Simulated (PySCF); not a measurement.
# GeIF₄−, cut into parts across a bond: interaction energy and core binding energies, part 4 of 4

PySCF 2.14.0. Atoms count from 0, parts from 1. The steps go on from the part before.

## (20) Interaction energy: 5.04 Å

The job: settings as JSON, then the geometry in Å.

```
{"job": {"kind": "inter", "xc": "PBE0", "basis": "def2-SVPD", "disp": "d3bj"}, "charge": -1, "multiplicity": 1, "parts": [{"atoms": "0-4", "charge": 0, "multiplicity": 1}, {"atoms": "5-5", "charge": -1, "multiplicity": 1}]}
F     -1.797760    -0.214554    -0.517052
Ge    -0.256343     0.124908     0.358209
F     -0.120980     1.586493    -0.692745
F     -0.137037    -1.660958     0.595193
F      1.547382     0.129480     0.393595
I     -1.663321     1.920219     4.849636
```

With the program's defaults for keys left out, this is: PBE0-D3(BJ)/def2-SVPD interaction energy, counterpoise and uncorrected, gas phase.

Output:

```text
part 1, own basis, geometry of the cluster: E = -2475.2175063226 (as before)

part 2, own basis, geometry of the cluster: E = -297.8077167047 (as before)

part 1, own basis, relaxed alone: E = -2475.3296208964 (as before)

part 2, own basis, relaxed alone: E = -297.8077167047 (as before)

cluster
final grid: 73504 points
cycle   1  E = -2772.4199518273  dE =  6.260e-01  |g| = 7.794e-01  |ddm| = 2.993e+00
cycle   2  E = -2754.5558058513  dE =  1.786e+01  |g| = 4.542e+00  |ddm| = 8.366e+00
cycle   3  E = -2772.7613913521  dE = -1.821e+01  |g| = 9.692e-01  |ddm| = 7.328e+00
cycle   4  E = -2772.9845351817  dE = -2.231e-01  |g| = 3.916e-01  |ddm| = 1.028e+00
cycle   5  E = -2773.0263182629  dE = -4.178e-02  |g| = 2.543e-01  |ddm| = 3.892e-01
cycle   6  E = -2773.0429157511  dE = -1.660e-02  |g| = 1.688e-01  |ddm| = 2.260e-01
cycle   7  E = -2773.0166040622  dE =  2.631e-02  |g| = 3.203e-01  |ddm| = 1.582e+00
cycle   8  E = -2773.0464370608  dE = -2.983e-02  |g| = 2.226e-01  |ddm| = 2.290e-01
cycle   9  E = -2773.0736969530  dE = -2.726e-02  |g| = 5.838e-02  |ddm| = 4.143e-01
cycle  10  E = -2773.0745972056  dE = -9.003e-04  |g| = 4.277e-02  |ddm| = 3.922e-02
cycle  11  E = -2773.0757454765  dE = -1.148e-03  |g| = 5.849e-03  |ddm| = 1.007e-01
cycle  12  E = -2773.0757667988  dE = -2.132e-05  |g| = 1.712e-03  |ddm| = 1.350e-02
cycle  13  E = -2773.0757677140  dE = -9.152e-07  |g| = 5.344e-04  |ddm| = 1.962e-03
cycle  14  E = -2773.0757678973  dE = -1.834e-07  |g| = 1.324e-04  |ddm| = 1.852e-03
cycle  15  E = -2773.0757679068  dE = -9.463e-09  |g| = 4.664e-05  |ddm| = 2.450e-04
cycle  16  E = -2773.0757679078  dE = -1.059e-09  |g| = 8.412e-06  |ddm| = 1.306e-04
cycle  17  E = -2773.0757679079  dE = -3.092e-11  |g| = 3.488e-06  |ddm| = 1.295e-05
converged SCF energy = -2773.0757679079

part 1 in the basis of the cluster
final grid: 73504 points
cycle   1  E = -2475.2178058592  dE = -2.993e-04  |g| = 9.017e-04  |ddm| = 4.116e-01
cycle   2  E = -2475.2178061859  dE = -3.266e-07  |g| = 6.122e-04  |ddm| = 1.513e-02
cycle   3  E = -2475.2178062165  dE = -3.062e-08  |g| = 3.809e-04  |ddm| = 1.306e-03
cycle   4  E = -2475.2178062372  dE = -2.070e-08  |g| = 8.710e-05  |ddm| = 3.623e-04
cycle   5  E = -2475.2178062383  dE = -1.089e-09  |g| = 9.797e-06  |ddm| = 5.088e-05
cycle   6  E = -2475.2178062383  dE = -9.550e-12  |g| = 1.383e-06  |ddm| = 1.066e-05
converged SCF energy = -2475.2178062383

part 2 in the basis of the cluster
final grid: 73504 points
cycle   1  E = -297.8072212606  dE = -4.850e-05  |g| = 2.678e-03  |ddm| = 5.921e-02
cycle   2  E = -297.8072220806  dE = -8.199e-07  |g| = 2.685e-03  |ddm| = 1.086e-02
cycle   3  E = -297.8072242803  dE = -2.200e-06  |g| = 8.598e-05  |ddm| = 4.512e-03
cycle   4  E = -297.8072242855  dE = -5.249e-09  |g| = 2.949e-05  |ddm| = 4.456e-04
cycle   5  E = -297.8072242859  dE = -4.121e-10  |g| = 1.891e-06  |ddm| = 1.243e-04
converged SCF energy = -297.8072242859

Interaction energy (kcal/mol)
  counterpoise      -32.225
  uncorrected       -32.445
  dispersion part    -0.386
  deformation        70.386
  binding            38.161

Decomposition of the uncorrected value (kcal/mol)
  electrostatic     -13.585
  Pauli               0.214
  orbital           -18.687
  dispersion         -0.386

Charge of each part in the cluster: -0.369 -0.631
```

It took 35 s on 1 thread of Arm Neoverse N1, shared host; peak memory 0.58 GiB.

Counterpoise interaction energy: -32.22 kcal/mol.

## (21) Core-electron binding energies: SCAN, X2C, 5.04 Å

The job: settings as JSON, then the geometry in Å.

```
{"job": {"kind": "xps", "holes": 2}, "charge": -1, "multiplicity": 1, "parts": [{"atoms": "0-4", "charge": 0, "multiplicity": 1}, {"atoms": "5-5", "charge": -1, "multiplicity": 1}]}
F     -1.797760    -0.214554    -0.517052
Ge    -0.256343     0.124908     0.358209
F     -0.120980     1.586493    -0.692745
F     -0.137037    -1.660958     0.595193
F      1.547382     0.129480     0.393595
I     -1.663321     1.920219     4.849636
```

Method: delta-SCF UKS SCAN, pcX-2 on the ionised atom, pcseg-1 elsewhere, spin-free X2C.

Output:

```text
ground state, core basis on atom 0 (F), 150 functions
  cycle   1  E = -9609.16528116  |g| = 1.19e+00
  cycle   2  E = -9607.55057048  |g| = 2.49e+00
  cycle   3  E = -9609.40096866  |g| = 5.16e-01
  cycle   4  E = -9608.86935432  |g| = 7.68e-01
  cycle   5  E = -9609.43681642  |g| = 2.66e-01
  cycle   6  E = -9609.46079678  |g| = 1.98e-01
  cycle   7  E = -9608.94085117  |g| = 6.05e-01
  cycle   8  E = -9609.45407662  |g| = 2.08e-01
  cycle   9  E = -9609.45260057  |g| = 2.11e-01
  cycle  10  E = -9609.45272795  |g| = 2.11e-01
  cycle  11  E = -9609.47224960  |g| = 2.18e-01
  cycle  12  E = -9609.49949848  |g| = 7.58e-02
  cycle  13  E = -9609.49808048  |g| = 7.46e-02
  cycle  14  E = -9609.50239744  |g| = 1.65e-02
  cycle  15  E = -9609.50190309  |g| = 3.01e-02
  cycle  16  E = -9609.50237679  |g| = 1.64e-02
  cycle  17  E = -9609.50257220  |g| = 2.92e-03
  cycle  18  E = -9609.50257545  |g| = 2.21e-03
  cycle  19  E = -9609.50258197  |g| = 9.37e-04
  cycle  20  E = -9609.50258430  |g| = 6.41e-04
  cycle  21  E = -9609.50258366  |g| = 4.97e-04
  E(ground) = -9609.11575927 Eh
hole in F 1s of atom 0
  cycle   1  E = -9583.30456557  |g| = 2.59e+00
  cycle   2  E = -9580.47767370  |g| = 2.40e+00
  cycle   3  E = -9583.52465574  |g| = 1.01e+00
  cycle   4  E = -9584.00161311  |g| = 4.98e-01
  cycle   5  E = -9583.76391384  |g| = 6.79e-01
  cycle   6  E = -9584.19740576  |g| = 2.05e-01
  cycle   7  E = -9584.04454457  |g| = 3.05e-01
  cycle   8  E = -9583.92197492  |g| = 3.82e-01
  cycle   9  E = -9583.93177783  |g| = 3.43e-01
  cycle  10  E = -9583.97639089  |g| = 3.31e-01
  cycle  11  E = -9583.96976057  |g| = 3.30e-01
  cycle  12  E = -9583.97074321  |g| = 3.30e-01
  cycle  13  E = -9583.95594293  |g| = 3.27e-01
  cycle  14  E = -9584.17422952  |g| = 2.24e-01
  cycle  15  E = -9584.04763960  |g| = 2.93e-01
  cycle  16  E = -9584.06234463  |g| = 2.83e-01
  cycle  17  E = -9584.04728180  |g| = 3.05e-01
  cycle  18  E = -9584.04924702  |g| = 3.09e-01
  cycle  19  E = -9584.04935702  |g| = 2.95e-01
  cycle  20  E = -9584.05505188  |g| = 2.93e-01
  cycle  21  E = -9584.04835928  |g| = 2.97e-01
  cycle  22  E = -9584.04812153  |g| = 2.98e-01
  cycle  23  E = -9584.04898370  |g| = 2.97e-01
  cycle  24  E = -9583.95848131  |g| = 3.98e-01
  cycle  25  E = -9583.99539319  |g| = 3.36e-01
  cycle  26  E = -9584.07886614  |g| = 2.83e-01
  cycle  27  E = -9584.08058223  |g| = 2.84e-01
  cycle  28  E = -9584.06145334  |g| = 2.90e-01
  cycle  29  E = -9584.06811255  |g| = 2.87e-01
  cycle  30  E = -9584.06723425  |g| = 2.87e-01
  cycle  31  E = -9584.06514068  |g| = 2.88e-01
  cycle  32  E = -9584.07990315  |g| = 2.85e-01
  cycle  33  E = -9584.07061527  |g| = 2.87e-01
  cycle  34  E = -9584.06557694  |g| = 2.90e-01
  cycle  35  E = -9584.12337837  |g| = 2.65e-01
  cycle  36  E = -9581.68460452  |g| = 1.12e+00
  cycle  37  E = -9583.98324476  |g| = 3.58e-01
  cycle  38  E = -9584.27078923  |g| = 4.36e-02
  cycle  39  E = -9584.27789991  |g| = 2.85e-02
  cycle  40  E = -9584.27884895  |g| = 2.12e-02
  cycle  41  E = -9584.27908760  |g| = 1.26e-02
  cycle  42  E = -9584.27914156  |g| = 9.92e-03
  cycle  43  E = -9584.27916394  |g| = 8.35e-03
  cycle  44  E = -9584.27919845  |g| = 6.10e-03
  cycle  45  E = -9584.27921888  |g| = 3.09e-03
  cycle  46  E = -9584.27923071  |g| = 9.59e-04
  cycle  47  E = -9584.27923191  |g| = 5.93e-04
  cycle  48  E = -9584.27923251  |g| = 5.28e-04
  cycle  49  E = -9584.27923150  |g| = 4.45e-04
  E(ion) = -9583.90032986 Eh   <S^2> = 1.7460   hole on atom = 1.000   binding energy = 686.147 eV
```

It took 21 s on 1 thread of Arm Neoverse N1, shared host; peak memory 0.33 GiB.

Atoms past Kr, which the light-atom basis doesn't hold, take an all-electron relativistic set.

The holes in one table. −ε is the ground-state orbital energy:

| hole | stands for | environment | ΔSCF (eV) | −ε (eV) | ⟨S²⟩ |
| --- | --- | --- | --- | --- | --- |
| F1s on F0 | F0, F2, F3, F4 | fluorine bonded to Ge | 686.15 (doubtful) | 662.5 | 1.746 |

Each hole run stands for the others of its class of like atoms.

Doubtful: the ion did not converge, its hole moved, or its ⟨S²⟩ is well above 0.75.

## (22) Counterpoise and decomposition: 7.56 Å

The job: settings as JSON, then the geometry in Å.

```
{"job": {"kind": "inter", "xc": "PBE0", "basis": "def2-SVPD", "disp": "d3bj"}, "charge": -1, "multiplicity": 1, "parts": [{"atoms": "0-4", "charge": 0, "multiplicity": 1}, {"atoms": "5-5", "charge": -1, "multiplicity": 1}]}
F     -1.797760    -0.214554    -0.517052
Ge    -0.256343     0.124908     0.358209
F     -0.120980     1.586493    -0.692745
F     -0.137037    -1.660958     0.595193
F      1.547382     0.129480     0.393595
I     -2.366810     2.817874     7.095350
```

Level: PBE0-D3(BJ)/def2-SVPD interaction energy, counterpoise and uncorrected, gas phase.

Output:

```text
part 1, own basis, geometry of the cluster: E = -2475.2175063226 (as before)

part 2, own basis, geometry of the cluster: E = -297.8077167047 (as before)

part 1, own basis, relaxed alone: E = -2475.3296208964 (as before)

part 2, own basis, relaxed alone: E = -297.8077167047 (as before)

cluster
final grid: 73504 points
cycle   1  E = -2772.3601309408  dE =  6.736e-01  |g| = 7.739e-01  |ddm| = 2.886e+00
cycle   2  E = -2722.0523903169  dE =  5.031e+01  |g| = 6.519e+00  |ddm| = 9.386e+00
cycle   3  E = -2772.6994115453  dE = -5.065e+01  |g| = 1.035e+00  |ddm| = 8.467e+00
cycle   4  E = -2772.9578831328  dE = -2.585e-01  |g| = 4.404e-01  |ddm| = 1.130e+00
cycle   5  E = -2773.0002972578  dE = -4.241e-02  |g| = 2.903e-01  |ddm| = 3.185e-01
cycle   6  E = -2773.0207987580  dE = -2.050e-02  |g| = 1.689e-01  |ddm| = 2.345e-01
cycle   7  E = -2772.3817741016  dE =  6.390e-01  |g| = 7.391e-01  |ddm| = 2.964e+00
cycle   8  E = -2772.3841820761  dE = -2.408e-03  |g| = 7.355e-01  |ddm| = 1.077e-02
cycle   9  E = -2772.3588946823  dE =  2.529e-02  |g| = 7.740e-01  |ddm| = 1.271e-01
cycle  10  E = -2772.3554258955  dE =  3.469e-03  |g| = 7.785e-01  |ddm| = 3.666e-02
cycle  11  E = -2772.3556306253  dE = -2.047e-04  |g| = 7.782e-01  |ddm| = 3.377e-02
...
cycle  40  E = -2773.0632191429  dE = -8.735e-08  |g| = 1.127e-04  |ddm| = 1.979e-03
cycle  41  E = -2773.0632192657  dE = -1.228e-07  |g| = 9.869e-05  |ddm| = 2.886e-03
cycle  42  E = -2773.0632194621  dE = -1.964e-07  |g| = 1.292e-04  |ddm| = 5.039e-03
cycle  43  E = -2773.0632198386  dE = -3.765e-07  |g| = 1.275e-04  |ddm| = 1.062e-02
cycle  44  E = -2773.0632204382  dE = -5.997e-07  |g| = 5.774e-05  |ddm| = 2.402e-02
cycle  45  E = -2773.0632206148  dE = -1.766e-07  |g| = 2.364e-04  |ddm| = 2.018e-02
cycle  46  E = -2773.0632206394  dE = -2.463e-08  |g| = 4.133e-05  |ddm| = 3.450e-03
cycle  47  E = -2773.0632206764  dE = -3.694e-08  |g| = 2.188e-05  |ddm| = 8.629e-03
cycle  48  E = -2773.0632206781  dE = -1.701e-09  |g| = 2.069e-05  |ddm| = 1.861e-03
cycle  49  E = -2773.0632206785  dE = -3.865e-10  |g| = 6.546e-06  |ddm| = 4.634e-04
converged SCF energy = -2773.0632206785

part 1 in the basis of the cluster
final grid: 73504 points
cycle   1  E = -2475.2175380415  dE = -3.172e-05  |g| = 1.773e-04  |ddm| = 5.430e-02
cycle   2  E = -2475.2175380586  dE = -1.707e-08  |g| = 6.983e-05  |ddm| = 1.216e-03
cycle   3  E = -2475.2175380585  dE =  9.504e-11  |g| = 7.357e-05  |ddm| = 1.549e-04
cycle   4  E = -2475.2175380593  dE = -7.431e-10  |g| = 1.316e-05  |ddm| = 6.372e-05
converged SCF energy = -2475.2175380593

part 2 in the basis of the cluster
final grid: 73504 points
cycle   1  E = -297.8076103112  dE = -6.195e-06  |g| = 6.349e-04  |ddm| = 6.340e-02
cycle   2  E = -297.8076103937  dE = -8.245e-08  |g| = 6.084e-04  |ddm| = 5.966e-03
cycle   3  E = -297.8076105057  dE = -1.120e-07  |g| = 1.860e-05  |ddm| = 1.064e-03
cycle   4  E = -297.8076105060  dE = -3.307e-10  |g| = 8.968e-06  |ddm| = 3.033e-04
converged SCF energy = -297.8076105060

Interaction energy (kcal/mol)
  counterpoise      -23.928
  uncorrected       -23.952
  dispersion part    -0.037
  deformation        70.386
  binding            46.458

Decomposition of the uncorrected value (kcal/mol)
  electrostatic      -5.379
  Pauli              -0.010
  orbital           -18.526
  dispersion         -0.037

Charge of each part in the cluster: -0.411 -0.589
```

Wall time 66 s (1 thread of Arm Neoverse N1, shared host); peak memory 0.58 GiB.

In short: -23.93 kcal/mol with counterpoise, basis-set superposition error 0.02.

## (23) X-ray photoelectron lines: SCAN, X2C, 7.56 Å

The job: settings as JSON, then the geometry in Å.

```
{"job": {"kind": "xps", "holes": 2}, "charge": -1, "multiplicity": 1, "parts": [{"atoms": "0-4", "charge": 0, "multiplicity": 1}, {"atoms": "5-5", "charge": -1, "multiplicity": 1}]}
F     -1.797760    -0.214554    -0.517052
Ge    -0.256343     0.124908     0.358209
F     -0.120980     1.586493    -0.692745
F     -0.137037    -1.660958     0.595193
F      1.547382     0.129480     0.393595
I     -2.366810     2.817874     7.095350
```

Method: delta-SCF UKS SCAN, pcX-2 on the ionised atom, pcseg-1 elsewhere, spin-free X2C.

Output:

```text
ground state, core basis on atom 0 (F), 150 functions
  cycle   1  E = -9609.13739363  |g| = 1.19e+00
  cycle   2  E = -9599.97185421  |g| = 2.75e+00
  cycle   3  E = -9609.08510485  |g| = 1.37e+00
  cycle   4  E = -9609.40561062  |g| = 3.63e-01
  cycle   5  E = -9608.81111390  |g| = 8.12e-01
  cycle   6  E = -9609.45935337  |g| = 1.99e-01
  cycle   7  E = -9608.87063496  |g| = 6.25e-01
  cycle   8  E = -9608.89062769  |g| = 5.84e-01
  cycle   9  E = -9609.42412742  |g| = 2.07e-01
  cycle  10  E = -9608.88743786  |g| = 5.80e-01
[... 40 cycles left out ...]
  cycle  51  E = -9608.89170526  |g| = 5.79e-01
  cycle  52  E = -9608.89199655  |g| = 5.79e-01
  cycle  53  E = -9608.89464486  |g| = 5.79e-01
  cycle  54  E = -9608.89054227  |g| = 5.80e-01
  cycle  55  E = -9608.88830247  |g| = 5.82e-01
  cycle  56  E = -9609.42043912  |g| = 2.28e-01
  cycle  57  E = -9609.42006261  |g| = 2.27e-01
  cycle  58  E = -9609.42028268  |g| = 2.33e-01
  cycle  59  E = -9609.41941475  |g| = 2.29e-01
  cycle  60  E = -9609.41965882  |g| = 2.27e-01
ground state again with level shift 0.3
  cycle   1  E = -9609.43611844  |g| = 1.00e-01
  cycle   2  E = -9609.44629307  |g| = 6.97e-02
  cycle   3  E = -9609.48531208  |g| = 1.18e-01
  cycle   4  E = -9609.35429198  |g| = 5.70e-01
  cycle   5  E = -9609.07771473  |g| = 8.09e-01
  cycle   6  E = -9608.91173163  |g| = 8.13e-01
  cycle   7  E = -9608.85070835  |g| = 7.83e-01
  cycle   8  E = -9608.82384464  |g| = 7.76e-01
  cycle   9  E = -9608.81717406  |g| = 7.68e-01
  cycle  10  E = -9608.83239867  |g| = 7.29e-01
[... 80 cycles left out ...]
  cycle  91  E = -9609.48088567  |g| = 1.34e-01
  cycle  92  E = -9609.47140154  |g| = 1.74e-01
  cycle  93  E = -9609.46421676  |g| = 1.90e-01
  cycle  94  E = -9609.45600370  |g| = 2.04e-01
  cycle  95  E = -9609.45213322  |g| = 2.03e-01
  cycle  96  E = -9609.45463412  |g| = 1.86e-01
  cycle  97  E = -9609.46811834  |g| = 1.35e-01
  cycle  98  E = -9609.49267448  |g| = 9.19e-02
  cycle  99  E = -9609.49432559  |g| = 5.91e-02
  cycle 100  E = -9609.49540763  |g| = 1.33e-02
  E(ground) = -9609.10895063 Eh
hole in F 1s of atom 0
  cycle   1  E = -9583.28905032  |g| = 2.60e+00
  cycle   2  E = -9580.23876362  |g| = 2.39e+00
  cycle   3  E = -9565.09065334  |g| = 2.75e+00
  cycle   4  E = -9583.54853544  |g| = 1.06e+00
  cycle   5  E = -9576.41391677  |g| = 1.48e+00
  cycle   6  E = -9583.91249821  |g| = 3.19e-01
  cycle   7  E = -9583.92520098  |g| = 4.19e-01
  cycle   8  E = -9583.97067106  |g| = 3.68e-01
  cycle   9  E = -9583.97065241  |g| = 3.67e-01
  cycle  10  E = -9583.97970175  |g| = 3.43e-01
[... 30 cycles left out ...]
  cycle  41  E = -9581.24349786  |g| = 1.01e+00
  cycle  42  E = -9583.92496460  |g| = 4.29e-01
  cycle  43  E = -9583.95095007  |g| = 3.44e-01
  cycle  44  E = -9583.95631519  |g| = 3.37e-01
  cycle  45  E = -9583.91506444  |g| = 4.51e-01
  cycle  46  E = -9583.98215369  |g| = 3.31e-01
  cycle  47  E = -9583.97140188  |g| = 3.08e-01
  cycle  48  E = -9583.98780592  |g| = 3.08e-01
  cycle  49  E = -9583.99049820  |g| = 2.97e-01
  cycle  50  E = -9583.96971986  |g| = 3.06e-01
hole again with damping 0.5
  cycle   1  E = -9583.28905032  |g| = 2.60e+00
  cycle   2  E = -9580.23876362  |g| = 2.39e+00
  cycle   3  E = -9580.30000554  |g| = 1.47e+00
  cycle   4  E = -9575.75799756  |g| = 2.00e+00
  cycle   5  E = -9490.55489404  |g| = 3.64e+00
  cycle   6  E = -9436.09630714  |g| = 6.85e+00
  cycle   7  E = -9564.96585399  |g| = 3.47e+00
  cycle   8  E = -9567.04829789  |g| = 2.83e+00
  cycle   9  E = -9567.56981040  |g| = 2.70e+00
  cycle  10  E = -9580.78741035  |g| = 1.51e+00
[... 60 cycles left out ...]
  cycle  71  E = -9581.25092815  |g| = 9.87e-01
  cycle  72  E = -9581.25336426  |g| = 9.86e-01
  cycle  73  E = -9581.24178401  |g| = 9.95e-01
  cycle  74  E = -9581.28378843  |g| = 9.62e-01
  cycle  75  E = -9581.27437215  |g| = 9.68e-01
  cycle  76  E = -9581.32083072  |g| = 9.28e-01
  cycle  77  E = -9576.41995360  |g| = 1.47e+00
  cycle  78  E = -9583.89343974  |g| = 5.02e-01
  cycle  79  E = -9583.94423560  |g| = 3.67e-01
  cycle  80  E = -9583.99460589  |g| = 2.98e-01
hole again, all orbitals by overlap
  cycle   1  E = -9583.28905032  |g| = 2.60e+00
  cycle   2  E = -9583.00778076  |g| = 2.21e+00
  cycle   3  E = -9583.91204954  |g| = 5.77e-01
  cycle   4  E = -9583.95760598  |g| = 4.72e-01
  cycle   5  E = -9583.97982669  |g| = 4.01e-01
  cycle   6  E = -9583.25959528  |g| = 1.38e+00
  cycle   7  E = -9584.01076809  |g| = 2.82e-01
  cycle   8  E = -9584.04041531  |g| = 7.96e-02
  cycle   9  E = -9584.04309943  |g| = 1.74e-02
  cycle  10  E = -9584.04323176  |g| = 5.90e-03
  cycle  11  E = -9584.04323591  |g| = 4.93e-03
  cycle  12  E = -9584.04324755  |g| = 5.96e-04
  cycle  13  E = -9584.04324807  |g| = 1.81e-04
  E(ion) = -9583.66805968 Eh   <S^2> = 0.7582   hole on atom = 1.000   binding energy = 692.282 eV
```

Wall time 70 s (1 thread of Arm Neoverse N1, shared host); peak memory 0.33 GiB.

Atoms past Kr, which the light-atom basis doesn't hold, take an all-electron relativistic set.

**What went wrong.** The run did not converge. Numbers from the part that failed are no properties of the molecule.

## (24) The curve

Energies in kcal/mol, with wall time:

| distance | counterpoise | BSSE | electrostatic | Pauli | orbital | dispersion | time |
| --- | --- | --- | --- | --- | --- | --- | --- |
| 2.02 Å | -32.60 | 1.18 | -252.1 | 404.3 | -184.0 | -1.87 | 31 s |
| 2.14 Å | -69.34 | 1.04 | -200.2 | 292.6 | -161.0 | -1.83 | 31 s |
| 2.27 Å | -89.52 | 0.93 | -160.7 | 212.3 | -140.3 | -1.79 | 30 s |
| 2.39 Å | -99.14 | 0.82 | -130.6 | 154.3 | -122.0 | -1.74 | 31 s |
| 2.52 Å | -102.1 | 0.73 | -107.3 | 112.2 | -106.1 | -1.68 | 44 s |
| 2.65 Å | -101.0 | 0.66 | -89.21 | 81.55 | -92.34 | -1.62 | 31 s |
| 2.77 Å | -97.41 | 0.59 | -75.06 | 59.21 | -80.59 | -1.56 | 30 s |
| 3.15 Å | -81.25 | 0.44 | -48.01 | 22.61 | -54.95 | -1.35 | 29 s |
| 3.78 Å | -56.47 | 0.34 | -27.83 | 4.73 | -32.71 | -0.99 | 30 s |
| 5.04 Å | -32.22 | 0.22 | -13.58 | 0.21 | -18.69 | -0.39 | 35 s |
| 7.56 Å | -23.93 | 0.02 | -5.38 | -0.01 | -18.53 | -0.04 | 66 s |

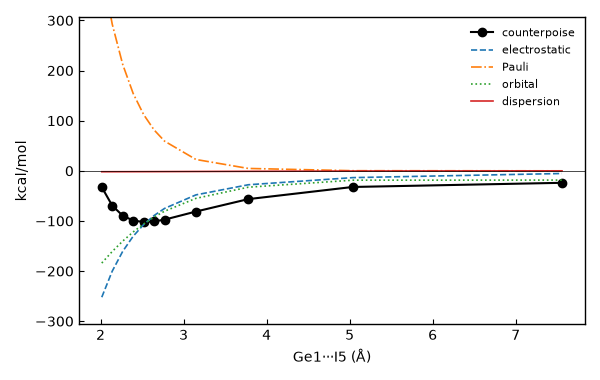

Interaction energy and its terms along the rigid scan.

## (25) Results

What follows sums up all 4 parts.

```
                        quantity                                               value
F1s binding energies, SCAN/pcX-2                                        F0 686.19 eV
        lowest point of the scan                           -102.1 kcal/mol at 2.52 Å
                            runs  22, of which 1 failed and 0 ended on unsound input
```

In words: At 2.52 Å Ge1 and I5 of different parts are bonded (2.52 Å), so this energy is mostly that of cutting a chemical bond between strained fragments, not an intermolecular interaction. Spectra in the summary belong to the point at 2.52 Å. Along the rigid scan the energy is lowest at Ge1···I5 = 2.52 Å (-102.1 kcal/mol), and -23.93 remains at 7.56 Å. An orbital term that survives where the parts no longer overlap is charge that the functional spreads between them (delocalisation error), not binding. Outside the core-level steps, atoms from Rb on carry core potentials, lighter ones are non-relativistic, and spin-orbit coupling is left out.
